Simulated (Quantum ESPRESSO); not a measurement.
# Wannier-interpolated electron–phonon scattering in Au (Fm-3m), part 2 of 5

How strongly do phonons scatter the electrons of Au (Fm-3m), and how dense must the meshes be?

Quantum ESPRESSO 7.5; DFT PBEsol, scalar-relativistic, plane waves, PseudoDojo 0.4.1 norm-conserving pseudopotentials.

So far. Step 2 (Relaxation): The volume ends at 16.98 Å³ an atom, +0.7 % from the start. Step 3 (Ground state): The Fermi level lies at 20.56 eV and the pressure is 0.005 GPa.

## 4. Phonons on the coarse mesh (continued)

Frequencies at the irreducible wavevectors:

```
  q1    q2     q3  star  mode 1 (cm⁻¹)  mode 2 (cm⁻¹)  mode 3 (cm⁻¹)
   0     0      0     1           -5.1           -5.1           -5.1
   0     0   0.25     8             37             37          104.8
   0     0   -0.5     4           59.7           59.7          154.1
   0  0.25   0.25     6           55.1           55.1          109.7
   0  0.25   -0.5    24           69.7           86.3          137.6
   0  0.25  -0.25    12           55.1             88          128.4
   0  -0.5   -0.5     3             85             85          149.2
0.25  -0.5  -0.25     6             83          117.4          117.4
```

The lowest mode off the zone centre lies at 37.0 cm⁻¹ and the highest of all solved modes at 154 cm⁻¹, so the solved wavevectors are stable. The acoustic modes at the centre lie within 5.1 cm⁻¹ of zero before the sum rule is imposed.

## 5. Bands for the check

Bands on a path serve later as the test of the Wannier interpolation; inside the frozen window, points that lie on the coarse mesh match by construction, and those between them test it.

Contents of bands.in:

```
&control
   calculation = 'bands'
   prefix = 'x'
   outdir = './tmp'
   pseudo_dir = './pseudo'
   verbosity = 'high'
/
&system
   ibrav = 0
   nat = 1
   ntyp = 1
   ecutwfc = 76.0
   occupations = 'smearing'
   smearing = 'mv'
   degauss = 0.02
   nbnd = 32
/
&electrons
   conv_thr = 1.0d-10
/
ATOMIC_SPECIES
 Au    196.9666  Au.upf
CELL_PARAMETERS angstrom
     0.000000000    2.040017500    2.040017500
     2.040017500    0.000000000    2.040017500
     2.040017500    2.040017500    0.000000000
ATOMIC_POSITIONS crystal
 Au     0.000000000   0.000000000   0.000000000
K_POINTS crystal
42
 0.37500000 0.37500000 0.75000000 0.02380952
 0.34821429 0.34821429 0.69642857 0.02380952
 0.32142857 0.32142857 0.64285714 0.02380952
 0.29464286 0.29464286 0.58928571 0.02380952
[the list of k-points goes on]
```

The run is started by

```console
$ OMP_NUM_THREADS=1 mpirun -n 8 pw.x -nk 8 -in bands.in > bands.out
```

The log of the run:

```text
[banner, memory and clock lines left out]
[...]
number of Kohn-Sham states=           32
```

The job ended after 2.7 s (8 MPI ranks of Arm Neoverse V2, shared host; 21 s of CPU time).

## 6. States on the coarse mesh

Wannier functions need the states on a full uniform k mesh, and the couplings need it to be a multiple of the q mesh.

Contents of nscf.in:

```
&control
   calculation = 'nscf'
   prefix = 'x'
   outdir = './tmp'
   pseudo_dir = './pseudo'
   verbosity = 'high'
/
&system
   ibrav = 0
   nat = 1
   ntyp = 1
   ecutwfc = 76.0
   occupations = 'smearing'
   smearing = 'mv'
   degauss = 0.02
   nbnd = 32
/
&electrons
   conv_thr = 1.0d-11
/
ATOMIC_SPECIES
 Au    196.9666  Au.upf
CELL_PARAMETERS angstrom
     0.000000000    2.040017500    2.040017500
     2.040017500    0.000000000    2.040017500
     2.040017500    2.040017500    0.000000000
ATOMIC_POSITIONS crystal
 Au     0.000000000   0.000000000   0.000000000
K_POINTS crystal
512
 0.00000000 0.00000000 0.00000000 0.00195312
 0.00000000 0.00000000 0.12500000 0.00195312
 0.00000000 0.00000000 0.25000000 0.00195312
 0.00000000 0.00000000 0.37500000 0.00195312
[the list of k-points goes on]
```

The run is started by

```console
$ OMP_NUM_THREADS=1 mpirun -n 8 pw.x -nk 8 -in nscf.in > nscf.out
```

The log of the run:

```text
[banner, memory and clock lines left out]
[...]
number of Kohn-Sham states=           32
     the Fermi energy is    20.5854 ev
```

The job ended after 23 s (8 MPI ranks; 3.1 min of CPU time).

This step gave:

```
Fermi energy : 20.59 eV
```

## 7. Wannier functions and couplings

Projections Au s, p, d start 9 Wannier functions; states up to 2.5 eV over the Fermi level are frozen, and the projected functions are kept without the localisation step. Hamiltonian, force constants and couplings go to real space.

Contents of epw1.in:

```
--
&inputepw
   prefix = 'x'
   outdir = './tmp'
   dvscf_dir = './save'
   elph = .true.
   etf_mem = 1
   nbndsub = 9
   bands_skipped = 'exclude_bands = 1-4'
   use_ws = .true.
   vme = 'wannier'
   asr_typ = 'crystal'
   nk1 = 8
   nk2 = 8
   nk3 = 8
   nq1 = 4
   nq2 = 4
   nq3 = 4
   amass(1) = 196.9666
   epwwrite = .true.
   epwread = .false.
   wannierize = .true.
   num_iter = 0
   dis_win_max = 60.56
   dis_froz_max = 23.062
   proj(1) = 'Au:s;p;d'
   wdata(1) = 'dis_num_iter = 600'
   wdata(2) = 'guiding_centres = .true.'
   wdata(3) = 'num_print_cycles = 50'
   wdata(4) = 'dis_mix_ratio = 0.7'
   band_plot = .true.
   filkf = 'path.dat'
   filqf = 'path.dat'
   fsthick = 100.0
   efermi_read = .true.
   fermi_energy = 20.5624
/
```

The run is started by

```console
$ OMP_NUM_THREADS=1 mpirun -n 8 epw.x -nk 8 -in epw1.in > epw1.out
```

The log of the run:

```text
[the first part of the log is left out]
     Number of WS vectors for phonons       93
     Number of WS vectors for electron-phonon       93
     Maximum number of cores for efficient parallelization       93
     Inside velocity step 1
     Velocity matrix elements calculated
     Writing Hamiltonian, Dynamical matrix and EP vertex in Wann rep to file
     ===================================================================
     Memory usage:  VmHWM =       281Mb
                   VmPeak =       751Mb
     ===================================================================
     Using q-mesh file: path.dat
     WARNING: q-point weigths do not add up to 1 [loadqmesh_serial]
     Size of q point mesh for interpolation:         42
     Using k-mesh file: path.dat
     WARNING: k-point weigths do not add up to 1 [loadkmesh_para]
     Size of k point mesh for interpolation:         42
     Fermi energy coarse grid =  20.585369 eV
     ===================================================================
     Fermi energy is read from the input file: Ef =  20.562400 eV
     ===================================================================
     Skipping    4 occupied bands:
     The Fermi level will be determined with  11.00000 electrons
              ibndmin =     1  ebndmin =    10.625 eV
              ibndmax =     9  ebndmax =    45.046 eV
     Number of ep-matrix elements per pool :         1458 ~=   11.39 Kb (@ 8 bytes/ DP)
     We only need to compute       42 q-points
     ===================================================================
     Memory usage:  VmHWM =       281Mb
                   VmPeak =       751Mb
     ===================================================================
```

Elapsed: 4.2 min, on 8 MPI ranks; 34 min of CPU time.

Numbers from this step:

```yaml
r_m_s_error_of_the_interpolated_bands_from_2_ev_under_to_1_ev_over_the_fermi_level: 8.6 meV
largest_error_in_that_range: 30.2 meV
lowest_frequency_on_the_path: 0 cm⁻¹
```

Electronic bands along the path, in eV, zero at the Fermi level; # counts the bands kept:

```
point     #3     #4     #5     #6     #7     #8     #9    #10
    K  -3.82  -2.83  -2.04   3.84   4.67   7.46  12.60  17.55
    Γ  -4.66  -4.66  -3.12  -3.12  14.46  18.47  18.47  18.47
    L  -4.70  -1.90  -1.90  -1.02   3.11  13.91  17.12  17.12
    W  -5.15  -3.28  -1.58   4.73   6.30   6.30   9.45  22.54
    X  -1.94  -1.58  -1.58   0.96   5.80   9.99   9.99  17.20
```

The same for Wannier interpolation:

```
point     #3     #4     #5     #6     #7     #8     #9
    K  -3.82  -2.83  -2.04   3.95   5.02   9.37  14.47
    Γ  -4.66  -4.66  -3.12  -3.12  24.38  24.38  24.38
    L  -4.70  -1.90  -1.90  -1.02   3.25  19.88  19.88
    W  -5.15  -3.28  -1.58   4.90   6.72   6.72  13.77
    X  -1.94  -1.58  -1.58   0.96   6.21  11.21  11.21
```

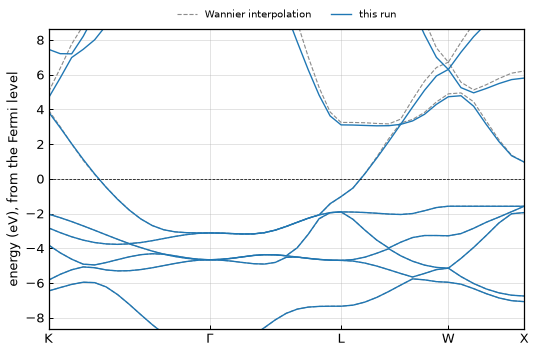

Electronic bands along the path; dashed: Wannier interpolation.

The phonon branches at the labelled points (cm⁻¹):

```
point  branch 1  branch 2  branch 3
    K        75       107       131
    Γ         0         0         0
    L        60        60       154
    W        83       118       118
    X        85        85       149
```

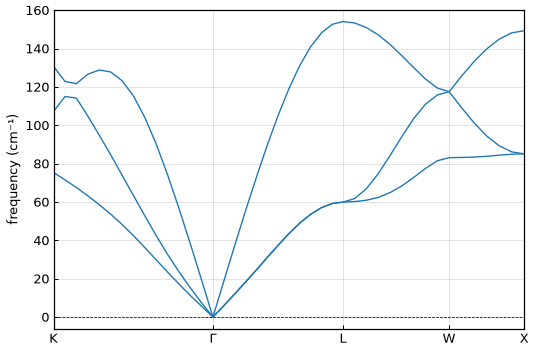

Phonon branches along the path.

Near the Fermi level the interpolated bands miss those of pw.x by 9 meV r.m.s. and 30 meV at most, each level matched to the nearest interpolated one; the r.m.s. value is under the 60 meV set for going on.

## 8. Coupling and Tc: fine k 20×20×20, q 10×10×10, width 0.15 eV, window 0.61 eV

The couplings are interpolated to a fine mesh near the Fermi level; their sum gives α²F and λ, and the linearised gap equation gives Tc.

Contents of a2f-1.in:

```
--
&inputepw
   prefix = 'x'
   outdir = './tmp'
   dvscf_dir = './save'
   elph = .true.
   etf_mem = 1
   nbndsub = 9
   bands_skipped = 'exclude_bands = 1-4'
   use_ws = .true.
   vme = 'wannier'
   asr_typ = 'crystal'
   nk1 = 8
   nk2 = 8
   nk3 = 8
   nq1 = 4
   nq2 = 4
   nq3 = 4
   amass(1) = 196.9666
   epwwrite = .false.
   epwread = .true.
   wannierize = .false.
   nkf1 = 20
   nkf2 = 20
   nkf3 = 20
   nqf1 = 10
   nqf2 = 10
   nqf3 = 10
   mp_mesh_k = .true.
   ephwrite = .true.
   eliashberg = .true.
   liso = .true.
   limag = .true.
   tc_linear = .true.
   tc_linear_solver = 'lapack'
   fsthick = 0.61
   degaussw = 0.15
   degaussq = 0.5
   nqstep = 500
   muc = 0.13
   wscut = 0.3
   nsiter = 500
   nstemp = 7
   temps = 0.5 1.0 2.0 4.0 8.0 16.0 32.0
/
```

The run is started by

```console
$ OMP_NUM_THREADS=1 mpirun -n 8 epw.x -nk 8 -in a2f-1.in > a2f-1.out
```

The log of the run:

```text
[the first part of the log is left out]
              ibndmax =     6  ebndmax =    21.152 eV
     Number of ep-matrix elements per pool :           96 ~=    0.75 Kb (@ 8 bytes/ DP)
     We only need to compute      889 q-points
     Nr. of irreducible k-points on the uniform grid:       256
     Finish mapping k+sign*q onto the fine irreducibe k-mesh and writing .ikmap file
     Nr irreducible k-points within the Fermi shell =        40 out of       256
                  Fermi level (eV) =    0.205540906936673D+02
     DOS(states/spin/eV/Unit Cell) =    0.125805865226977D+00
            Electron smearing (eV) =    0.150000000000000D+00
                 Fermi window (eV) =    0.610000000000000D+00
     Finish writing .ephmat files
     ===================================================================
     Memory usage:  VmHWM =        47Mb
                   VmPeak =       524Mb
     ===================================================================
     Finish writing dos file x.dos
     Finish writing phdos files x.phdos and x.phdos_proj
     ===================================================================
     Solve isotropic Eliashberg equations
     ===================================================================
     Finish reading freq file
                  Fermi level (eV) =     2.0554090694E+01
     DOS(states/spin/eV/Unit Cell) =     1.2580586523E-01
            Electron smearing (eV) =     1.5000000000E-01
                 Fermi window (eV) =     6.1000000000E-01
     Nr irreducible k-points within the Fermi shell =        40 out of       256
           1 bands within the Fermi window
     Finish reading egnv file
     Max nr of q-points =       216
     Finish reading ikmap files
     Start reading .ephmat files
     Finish reading .ephmat files
     a2f file is not found to estimate initial gap: calculating a2f files
     Finish reading a2f file
     Electron-phonon coupling strength =    0.1954301
 %%%%%%%%%%%%%%%%%%%%%%%%%%%%%%%%%%%%%%%%%%%%%%%%%%%%%%%%%%%%%%%%%%%%%%%%%%%%%%
     Error in routine estimate_tc_gap (1):
     initial guess for gap edge should be > 0.d0
 %%%%%%%%%%%%%%%%%%%%%%%%%%%%%%%%%%%%%%%%%%%%%%%%%%%%%%%%%%%%%%%%%%%%%%%%%%%%%%
     stopping ...
--------------------------------------------------------------------------
MPI_ABORT was invoked on rank 0 in communicator MPI_COMM_WORLD
  Proc: [[43087,1],0]
  Errorcode: 1
You may or may not see output from other processes, depending on
exactly when Open MPI kills them.
--------------------------------------------------------------------------
--------------------------------------------------------------------------
prterun has exited due to process rank 0 with PID 0 on node (host) calling
"abort". This may have caused other processes in the application to be
terminated by signals sent by prterun (as reported here).
--------------------------------------------------------------------------
```

Elapsed: 44 s, on 8 MPI ranks.

The run ended with an error.

The program's message: “Error in routine estimate_tc_gap (1): initial guess for gap edge should be > 0.d0”

## 9. Coupling and Tc: fine k 20×20×20, q 10×10×10, width 0.15 eV, window 0.61 eV (run 2)

The stored couplings are read again with μ* set to zero, since McMillan's estimate at μ* = 0.13 was zero and stopped the run before; so the program runs through and adds ω_log; the Tc values of this log are for μ* = 0.

a2f-1b.in, as its differences from a2f-1.in of step 8:

```diff
@@ -5,3 +5,3 @@
    dvscf_dir = './save'
-   elph = .true.
+   elph = .false.
    etf_mem = 1
@@ -29,3 +29,4 @@
    mp_mesh_k = .true.
-   ephwrite = .true.
+   ephwrite = .false.
+   ep_coupling = .false.
    eliashberg = .true.
@@ -39,3 +40,3 @@
    nqstep = 500
-   muc = 0.13
+   muc = 0.0
    wscut = 0.3
```

The run is started by

```console
$ OMP_NUM_THREADS=1 mpirun -n 8 epw.x -nk 8 -in a2f-1b.in > a2f-1b.out
```

The log of the run:

```text
[the first part of the log is left out]
               b(2) = (  0.0000  0.0000  0.0000 )
               b(3) = (  0.0000  0.0000  0.0000 )
     Atoms inside the unit cell:
   Cartesian axes
     site n.  atom      mass           positions (a_0 units)
     No symmetry!
     G cutoff =    0.0000  (      0 G-vectors)     FFT grid: (  0,  0,  0)
     number of k points=    0
                       cart. coord. in units 2pi/a_0
     ===================================================================
     Solve isotropic Eliashberg equations
     ===================================================================
     Finish reading freq file
                  Fermi level (eV) =     2.0554090694E+01
     DOS(states/spin/eV/Unit Cell) =     1.2580586523E-01
            Electron smearing (eV) =     1.5000000000E-01
                 Fermi window (eV) =     6.1000000000E-01
     Nr irreducible k-points within the Fermi shell =        40 out of       256
           1 bands within the Fermi window
     Finish reading egnv file
     Max nr of q-points =       216
     Finish reading ikmap files
     Start reading .ephmat files
     Finish reading .ephmat files
     a2f file is found and will be used to estimate initial gap
     Finish reading a2f file
     Electron-phonon coupling strength =    0.1954301
     Estimated Tc using McMillan expression =   0.1574 K for muc =   0.0000
     Estimated Tc using Allen-Dynes modified McMillan expression =   0.1588 K
     Estimated Tc using SISSO machine learning model =   0.2928 K
     Estimated w_log =   9.4289 meV
     Estimated BCS superconducting gap using McMillan Tc =   0.0239 meV
     WARNING WARNING WARNING
     The code may crash since tempsmin =    0.500 K is larger than McMillan Tc =     0.157 K
     Start: Solving (isotropic) linearized Eliashberg equation with solver = lapack
     For the first Temp.    0.50  K
       Total number of frequency points nsiw(     1) =   1108
       Cutoff frequency wscut =     0.3001
     Superconducting transition temp. Tc is the one which has Max. eigenvalue close to 1
      -----------------------------------------------------------------
             Temp.       Max.         nsiw     wscut    Nr. of iters
             (K)       eigenvalue    (itemp)   (eV)      to Converge
      -----------------------------------------------------------------
             0.50      0.7935461     1108      0.3001        1
             1.00      0.6616962      554      0.3002        1
             2.00      0.5311512      277      0.3005        1
             4.00      0.4025547      139      0.3021        1
             8.00      0.2774233       69      0.3010        1
            16.00      0.1609373       35      0.3075        1
            32.00      0.0705703       17      0.3032        1
      -----------------------------------------------------------------
     Finish: Solving (isotropic) linearized Eliashberg equation
```

Elapsed: 20 s, on 8 MPI ranks; 2.7 min of CPU time.

This step gave:

```
coupling constant λ                  : 0.1954
log mean phonon energy ħω_log        : 9.429 meV
density of states at the Fermi level : 0.1258 states/eV a spin and cell
Fermi level on the fine mesh         : 20.55 eV
```

The a2F has structure finer than the step of the table below, so its rows give means over 2 meV, whole bins alone (the curve runs from 0.042 to 20.9 meV). Peaks (meV: height): 9.5: 0.144, 12.5: 0.123, 16.5: 0.106.

A2F against phonon energy; means over each step:

```
phonon energy (meV)      a2F
                  2  0.00436
                  4  0.00848
                  6   0.0282
                  8   0.0888
                 10    0.122
                 12   0.0741
                 14   0.0524
                 16   0.0854
                 18   0.0378
```

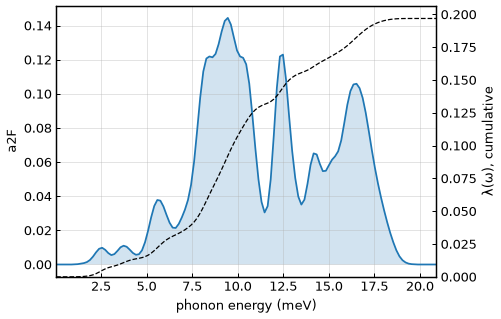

A2F, plotted against phonon energy. The dashed line is the running λ.

λ = 0.195 and ħω_log = 9.43 meV.

[end of part 2 of 5]

[The logs of pw.x and epw.x are selected lines.]

[Logs are printed without paths, hosts, clocks, repeated set-up lines and the standing remarks that a program may print on its own settings, such as how far it seeks lower states.]

[Hosts, paths, dates, database ids (printed as entryN), source tags and the programs' standing remarks are cut or masked in the printed files.]
